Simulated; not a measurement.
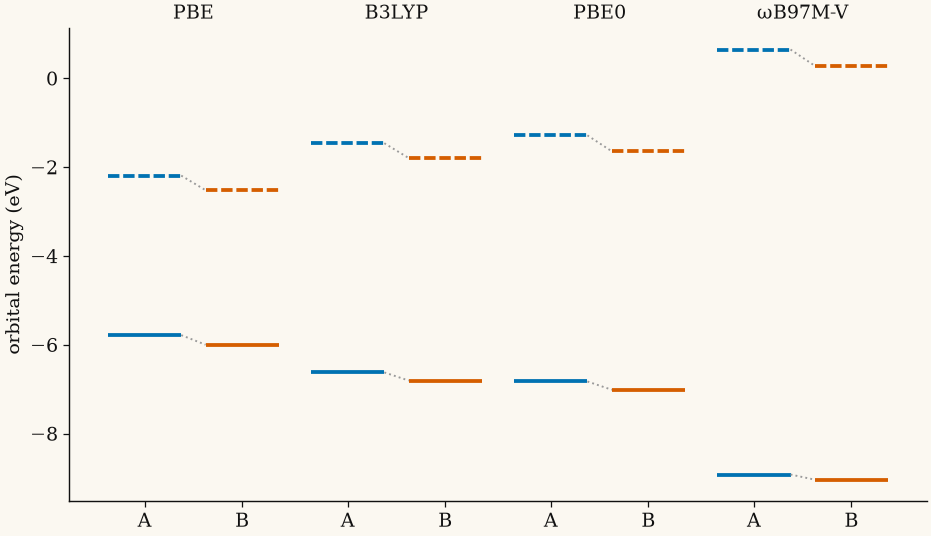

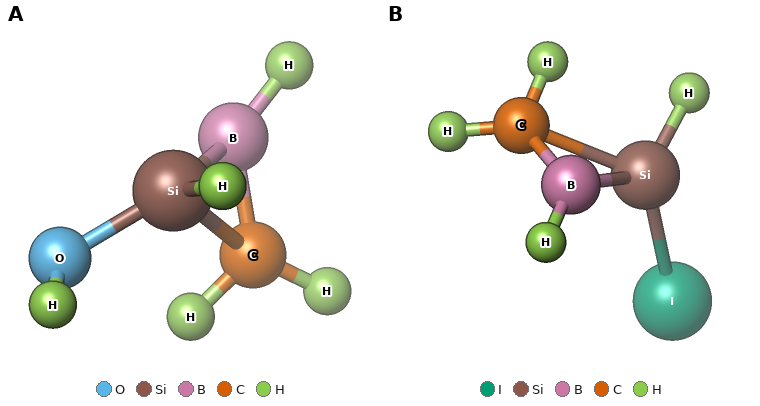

One change: A, CH₅BOSi (SMILES O[Si@@H]1BC1), becomes B, CH₄BISi (SMILES I[Si@@H]1BC1). OH on Si is replaced by I. HOMO (solid) and LUMO (dashed) computed in def2-TZVPP at PBE0-D4/def2-TZVP geometries, both minima by their frequencies, gas phase. Empty levels above zero depend strongly on the basis.

**What does the change do to HOMO and LUMO?**

PBE: the HOMO falls by 0.22 eV, the LUMO falls by 0.33 eV, and the separation goes from 3.59 to 3.48 eV. B3LYP: the HOMO falls by 0.18 eV, the LUMO falls by 0.33 eV, and the separation goes from 5.16 to 5.01 eV. PBE0: the HOMO falls by 0.19 eV, the LUMO falls by 0.36 eV, and the separation goes from 5.54 to 5.37 eV. ωB97M-V: the HOMO falls by 0.12 eV, the LUMO falls by 0.37 eV, and the separation goes from 9.57 to 9.32 eV.

**Do the functionals agree on the effect?**

They agree on the direction for both levels; the HOMO shift lies between −0.22 and −0.12 eV and the LUMO shift between −0.37 and −0.33 eV, while the separations themselves differ by up to 6.0 eV between functionals.

Note: core potentials past krypton; spin-orbit coupling is left out, and with I it can shift these values.
